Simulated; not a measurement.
**CH4LiNS: geometry relaxation (part 2 of 2)**

The same run, continued: CH4LiNS; RKS PBE-D4/def2-SVP.

Geometry of the input (Å):
```
Li -1.8942  0.5206  0.5837
S  -0.3523  1.7292  0.2119
C  0.5646  0.3954  -0.1413
N  0.1439  -1.1059  -0.1091
H  1.3373  0.5448  0.6308
H  0.8030  0.6558  -1.1868
H  -0.0514  -1.4215  0.8588
H  -0.5510  -1.3183  -0.8480
```

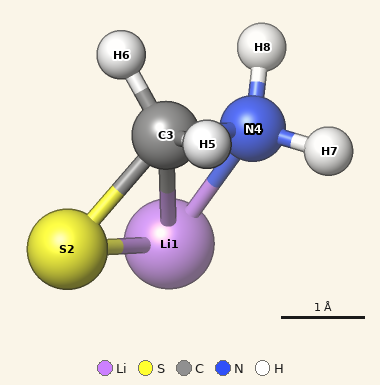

Fig. 1: The geometry at step 18 of the log (ball-and-stick view, seen at a tilt; atoms are numbered from 1 in the order of the input).

### Trajectory as extended XYZ, continued
```
8
Properties=species:S:1:pos:R:3:forces:R:3 step=8 energy=-13619.14724
Li   -1.7257    0.2405    0.5211   -0.0607   0.2610   0.0327
S    -0.4768    1.9891    0.2612    0.2304  -0.6620  -0.1080
C     0.5511    0.4489   -0.1342   -0.0198   0.3241   0.0333
N    -0.1247   -0.8525   -0.0158   -1.4550  -0.7929   0.3786
H     1.4386    0.4242    0.5221    0.0968   0.0280   0.1996
H     0.9452    0.5273   -1.1623   -0.0232   0.0534  -0.2228
H    -0.0581   -1.4400    0.8439    0.4213   0.4347  -0.8236
H    -0.5496   -1.3377   -0.8360    0.8100   0.3538   0.5103
8
Properties=species:S:1:pos:R:3:forces:R:3 step=9 energy=-13619.31792
Li   -1.7280    0.2592    0.5229   -0.3241   0.2863   0.1116
S    -0.4623    1.9811    0.2564    0.2344  -0.3262  -0.0883
C     0.5456    0.4519   -0.1323   -0.0509   0.2308   0.0318
N    -0.2122   -0.8195    0.0118   -0.9535  -0.9907   0.2205
H     1.4321    0.4161    0.5295    0.0443  -0.0625   0.1214
H     0.9356    0.5199   -1.1659   -0.0294  -0.0470  -0.1353
H    -0.0128   -1.4549    0.8179    0.3377   0.4967  -0.8226
H    -0.4980   -1.3539   -0.8402    0.7415   0.4126   0.5610
8
Properties=species:S:1:pos:R:3:forces:R:3 step=10 energy=-13619.50365
Li   -1.8370    0.3361    0.5589   -0.0767   0.0225   0.0237
S    -0.4299    1.9516    0.2455   -0.0054   0.2644   0.0177
C     0.5147    0.4274   -0.1247    0.6396   0.7319  -0.1420
N    -0.2967   -0.7803    0.0391   -0.6911  -1.3283   0.1219
H     1.3972    0.3484    0.5515    0.0201   0.0906  -0.1318
H     0.8918    0.4540   -1.1732    0.0906   0.0758   0.1091
H     0.1120   -1.4169    0.7439   -0.0519   0.0848  -0.2157
H    -0.3522   -1.3202   -0.8409    0.0750   0.0583   0.2171
8
Properties=species:S:1:pos:R:3:forces:R:3 step=11 energy=-13619.53900
Li   -1.8530    0.3568    0.5647    0.0050  -0.0450  -0.0042
S    -0.4316    1.9686    0.2470    0.0607   0.0093  -0.0172
C     0.5103    0.4405   -0.1226    0.0717   0.0290  -0.0191
N    -0.3317   -0.8124    0.0475    0.1125   0.0848  -0.0278
H     1.4084    0.3600    0.5280   -0.0716  -0.0219   0.1386
H     0.9142    0.4632   -1.1583   -0.1357  -0.0088  -0.0798
H     0.1210   -1.4362    0.7294   -0.0201  -0.0240   0.0093
H    -0.3376   -1.3406   -0.8357   -0.0227  -0.0235   0.0002
8
Properties=species:S:1:pos:R:3:forces:R:3 step=12 energy=-13619.54280
Li   -1.8395    0.3539    0.5606   -0.0159  -0.0052   0.0043
S    -0.4219    1.9733    0.2445   -0.0328   0.0323   0.0116
C     0.5119    0.4429   -0.1229    0.0189  -0.0275  -0.0072
N    -0.3249   -0.8115    0.0456   -0.0041  -0.0247  -0.0003
H     1.3963    0.3603    0.5436    0.0313  -0.0071   0.0245
H     0.8956    0.4649   -1.1649    0.0130  -0.0034  -0.0382
H     0.1204   -1.4397    0.7289   -0.0051   0.0177   0.0028
H    -0.3379   -1.3441   -0.8354   -0.0052   0.0178   0.0024
8
Properties=species:S:1:pos:R:3:forces:R:3 step=13 energy=-13619.54302
Li   -1.8431    0.3521    0.5615   -0.0041  -0.0047   0.0009
S    -0.4249    1.9719    0.2453    0.0091   0.0122  -0.0019
C     0.5151    0.4427   -0.1239   -0.0143  -0.0121   0.0034
N    -0.3247   -0.8100    0.0456    0.0069  -0.0083  -0.0025
H     1.3998    0.3592    0.5441    0.0009   0.0030  -0.0015
H     0.8982    0.4639   -1.1673    0.0017   0.0028   0.0011
H     0.1191   -1.4377    0.7301   -0.0004   0.0036  -0.0010
H    -0.3395   -1.3420   -0.8354    0.0003   0.0035   0.0015
8
Properties=species:S:1:pos:R:3:forces:R:3 step=14 energy=-13619.54309
Li   -1.8469    0.3529    0.5485   -0.0038  -0.0037  -0.0007
S    -0.4196    1.9708    0.2634    0.0101   0.0089   0.0004
C     0.5148    0.4427   -0.1246   -0.0138  -0.0111  -0.0016
N    -0.3255   -0.8099    0.0429    0.0106  -0.0148  -0.0012
H     1.4072    0.3550    0.5329   -0.0025   0.0015  -0.0039
H     0.8860    0.4691   -1.1722    0.0017   0.0051   0.0024
H     0.1084   -1.4290    0.7416   -0.0047   0.0068  -0.0045
H    -0.3245   -1.3517   -0.8325    0.0024   0.0073   0.0091
8
Properties=species:S:1:pos:R:3:forces:R:3 step=15 energy=-13619.54312
Li   -1.8469    0.3531    0.5476   -0.0011  -0.0012  -0.0010
S    -0.4186    1.9713    0.2645    0.0015   0.0005   0.0011
C     0.5140    0.4424   -0.1249    0.0037  -0.0030   0.0030
N    -0.3253   -0.8104    0.0429   -0.0023   0.0029  -0.0029
H     1.4068    0.3545    0.5320   -0.0001   0.0020  -0.0019
H     0.8854    0.4701   -1.1724   -0.0031  -0.0004   0.0008
H     0.1081   -1.4286    0.7423    0.0008   0.0010   0.0030
H    -0.3233   -1.3523   -0.8320    0.0006  -0.0019  -0.0021
8
Properties=species:S:1:pos:R:3:forces:R:3 step=16 energy=-13619.54313
Li   -1.8474    0.3531    0.5460    0.0002   0.0004  -0.0006
S    -0.4179    1.9712    0.2661   -0.0014  -0.0010   0.0021
C     0.5139    0.4422   -0.1248    0.0041   0.0014   0.0006
N    -0.3253   -0.8105    0.0429   -0.0028   0.0030  -0.0026
H     1.4075    0.3543    0.5309    0.0009  -0.0002  -0.0007
H     0.8841    0.4706   -1.1727   -0.0020  -0.0011  -0.0005
H     0.1074   -1.4280    0.7433   -0.0002   0.0001   0.0030
H    -0.3223   -1.3530   -0.8317    0.0014  -0.0026  -0.0013
8
Properties=species:S:1:pos:R:3:forces:R:3 step=17 energy=-13619.54326
Li   -1.8524    0.3536    0.5300    0.0107   0.0116   0.0024
S    -0.4110    1.9702    0.2844   -0.0175  -0.0167   0.0060
C     0.5136    0.4411   -0.1249    0.0039   0.0309  -0.0083
N    -0.3255   -0.8109    0.0419   -0.0047  -0.0016  -0.0066
H     1.4149    0.3512    0.5194    0.0071  -0.0114   0.0038
H     0.8706    0.4757   -1.1769    0.0031  -0.0048  -0.0061
H     0.0995   -1.4202    0.7542   -0.0093  -0.0019  -0.0020
H    -0.3097   -1.3607   -0.8282    0.0066  -0.0060   0.0109
8
Properties=species:S:1:pos:R:3:forces:R:3 step=18 energy=-13619.54233 accepted=F
Li   -1.8766    0.3566    0.4508    0.0836   0.0823   0.0181
S    -0.3776    1.9638    0.3779   -0.0807  -0.1707   0.0008
C     0.5120    0.4365   -0.1265    0.0566   0.1762  -0.0716
N    -0.3265   -0.8121    0.0358    0.0565  -0.1504  -0.0176
H     1.4524    0.3343    0.4603   -0.0295  -0.0428  -0.0236
H     0.8035    0.5023   -1.1989    0.0024  -0.0167   0.0554
H     0.0563   -1.3795    0.8102   -0.1023   0.0663  -0.1458
H    -0.2435   -1.4019   -0.8096    0.0134   0.0558   0.1843
8
Properties=species:S:1:pos:R:3:forces:R:3 step=19 energy=-13619.54362
Li   -1.8539    0.3541    0.5205    0.0017   0.0108  -0.0048
S    -0.4064    1.9683    0.3024   -0.0075  -0.0171   0.0076
C     0.5138    0.4416   -0.1264   -0.0116   0.0224  -0.0142
N    -0.3269   -0.8104    0.0367    0.0247  -0.0381   0.0074
H     1.4217    0.3474    0.5086    0.0013  -0.0150  -0.0059
H     0.8589    0.4813   -1.1822    0.0067   0.0015  -0.0025
H     0.0851   -1.4094    0.7665   -0.0226   0.0155  -0.0307
H    -0.2923   -1.3728   -0.8260    0.0073   0.0201   0.0429
8
Properties=species:S:1:pos:R:3:forces:R:3 step=20 energy=-13619.54370
Li   -1.8715    0.3574    0.4538    0.0321   0.0532  -0.0103
S    -0.3784    1.9592    0.3956   -0.0081  -0.1489  -0.0111
C     0.5131    0.4401   -0.1322    0.0297   0.0876  -0.0373
N    -0.3298   -0.8099    0.0230    0.1487  -0.2709   0.0246
H     1.4568    0.3268    0.4499   -0.0581  -0.0111  -0.0558
H     0.7975    0.5104   -1.2069   -0.0104   0.0020   0.0777
H     0.0292   -1.3626    0.8240   -0.1188   0.1348  -0.2549
H    -0.2170   -1.4214   -0.8072   -0.0151   0.1533   0.2671
8
Properties=species:S:1:pos:R:3:forces:R:3 step=21 energy=-13619.54634
Li   -1.8763    0.3594    0.4387    0.0327   0.0370   0.0058
S    -0.3769    1.9526    0.4067   -0.0023  -0.0858  -0.0145
C     0.5139    0.4399   -0.1337   -0.0015   0.0744   0.0292
N    -0.3280   -0.8088    0.0281    0.0792  -0.1737  -0.0397
H     1.4603    0.3236    0.4406   -0.0132  -0.0015  -0.0241
H     0.7932    0.5150   -1.2080   -0.0194  -0.0148   0.0312
H     0.0301   -1.3610    0.8252   -0.0712   0.0921  -0.1269
H    -0.2164   -1.4208   -0.7976   -0.0043   0.0721   0.1390
8
Properties=species:S:1:pos:R:3:forces:R:3 step=22 energy=-13619.55118
Li   -1.8827    0.3743    0.3720   -0.0053  -0.0338  -0.0048
S    -0.3515    1.9216    0.4968   -0.0289   0.0670   0.0356
C     0.5103    0.4397   -0.1377    0.0646  -0.0701  -0.0543
N    -0.3264   -0.8129    0.0115    0.0047   0.0326   0.0182
H     1.4882    0.3064    0.3779   -0.0105  -0.0062  -0.0070
H     0.7317    0.5443   -1.2223   -0.0038   0.0073  -0.0053
H    -0.0284   -1.3063    0.8654   -0.0286  -0.0134  -0.0106
H    -0.1411   -1.4672   -0.7635    0.0077   0.0166   0.0282
8
Properties=species:S:1:pos:R:3:forces:R:3 step=23 energy=-13619.55020 accepted=F
Li   -1.8871    0.3705    0.3531   -0.0035  -0.0247  -0.0002
S    -0.3489    1.9072    0.5192    0.0103   0.1334   0.0242
C     0.5180    0.4405   -0.1449   -0.0280  -0.0886   0.1301
N    -0.3210   -0.8081    0.0161   -0.0374  -0.0247  -0.1584
H     1.5016    0.3056    0.3591    0.0077   0.0060  -0.0227
H     0.7217    0.5576   -1.2316   -0.0167  -0.0426   0.0030
H    -0.0528   -1.3023    0.8790    0.0590   0.0592   0.0136
H    -0.1316   -1.4711   -0.7500    0.0087  -0.0181   0.0103
8
Properties=species:S:1:pos:R:3:forces:R:3 step=24 energy=-13619.55200
Li   -1.8840    0.3713    0.3651    0.0008  -0.0102  -0.0047
S    -0.3499    1.9193    0.5078   -0.0028   0.0219   0.0139
C     0.5128    0.4397   -0.1398    0.0128  -0.0395  -0.0125
N    -0.3254   -0.8106    0.0108   -0.0024   0.0099  -0.0050
H     1.4936    0.3037    0.3692   -0.0028   0.0044  -0.0035
H     0.7258    0.5480   -1.2258   -0.0046   0.0074   0.0020
H    -0.0401   -1.3014    0.8705   -0.0051   0.0051   0.0005
H    -0.1328   -1.4699   -0.7576    0.0041   0.0009   0.0092
8
Properties=species:S:1:pos:R:3:forces:R:3 step=25 energy=-13619.55107 accepted=F
Li   -1.8903    0.3803    0.2953    0.0175   0.0061   0.0010
S    -0.3250    1.8893    0.5974   -0.0047  -0.0496  -0.0198
C     0.5127    0.4378   -0.1465    0.0605  -0.0332  -0.0368
N    -0.3227   -0.8122   -0.0009    0.0621  -0.1214   0.0479
H     1.5220    0.2882    0.3059   -0.0677   0.0228  -0.0223
H     0.6671    0.5794   -1.2409   -0.0001   0.0054   0.0709
H    -0.0987   -1.2515    0.9094   -0.0183   0.0656  -0.1635
H    -0.0649   -1.5113   -0.7199   -0.0493   0.1042   0.1226
8
Properties=species:S:1:pos:R:3:forces:R:3 step=26 energy=-13619.55243
Li   -1.8862    0.3728    0.3462    0.0001  -0.0002  -0.0046
S    -0.3419    1.9091    0.5345   -0.0049   0.0026   0.0049
C     0.5124    0.4351   -0.1433    0.0322   0.0826   0.0029
N    -0.3241   -0.8092    0.0056   -0.0395  -0.0541   0.0007
H     1.4998    0.2980    0.3514    0.0170  -0.0047  -0.0055
H     0.7090    0.5586   -1.2302    0.0019  -0.0034  -0.0113
H    -0.0573   -1.2820    0.8807   -0.0058  -0.0146   0.0197
H    -0.1118   -1.4825   -0.7451   -0.0009  -0.0082  -0.0067
8
Properties=species:S:1:pos:R:3:forces:R:3 step=27 energy=-13619.55278
Li   -1.8877    0.3757    0.3212    0.0055   0.0017   0.0013
S    -0.3351    1.9004    0.5629    0.0058  -0.0249  -0.0081
C     0.5139    0.4362   -0.1444   -0.0102   0.0222  -0.0026
N    -0.3238   -0.8118    0.0038    0.0014   0.0408   0.0137
H     1.5116    0.2961    0.3302   -0.0118  -0.0111   0.0029
H     0.6913    0.5693   -1.2340   -0.0038  -0.0079   0.0031
H    -0.0746   -1.2700    0.8922    0.0029  -0.0063   0.0156
H    -0.0956   -1.4960   -0.7319    0.0102  -0.0145  -0.0259
8
Properties=species:S:1:pos:R:3:forces:R:3 step=28 energy=-13619.55285
Li   -1.8873    0.3756    0.3245    0.0007  -0.0034   0.0003
S    -0.3362    1.9011    0.5592    0.0040   0.0000  -0.0026
C     0.5134    0.4373   -0.1444    0.0001  -0.0049   0.0043
N    -0.3237   -0.8108    0.0044   -0.0042  -0.0032  -0.0006
H     1.5089    0.2947    0.3335    0.0001   0.0049  -0.0023
H     0.6932    0.5665   -1.2340    0.0012   0.0035   0.0002
H    -0.0714   -1.2713    0.8913   -0.0018   0.0004  -0.0037
H    -0.0968   -1.4930   -0.7347   -0.0001   0.0027   0.0044
```

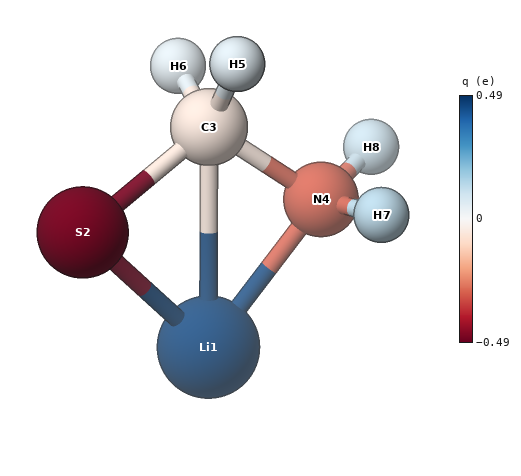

Fig. 2: Mulliken charges, as the colour of each atom (ball-and-stick view, seen at a tilt; atoms are numbered from 1 in the order of the input). By element: Li +0.46, S −0.47, C −0.06, N −0.29 and H +0.05 to +0.13 e.

### Summary

| quantity | value |
| --- | --- |
| outcome | converged |
| total energy | −13619.5529 eV |
| mean-field energy | −13619.4073 eV |
| dispersion energy | −0.1456 eV |
| SCF solution under orbital rotations | stable |
| largest force (length of the vector) at the end | 0.007 eV/Å |
| dipole moment | 6.06 D |
| hardware | 2 threads of Arm Neoverse V2, 95 GiB of memory available, shared host |
| wall time | 37 s (CPU time 70 s) |
| peak memory | 0.14 GiB |
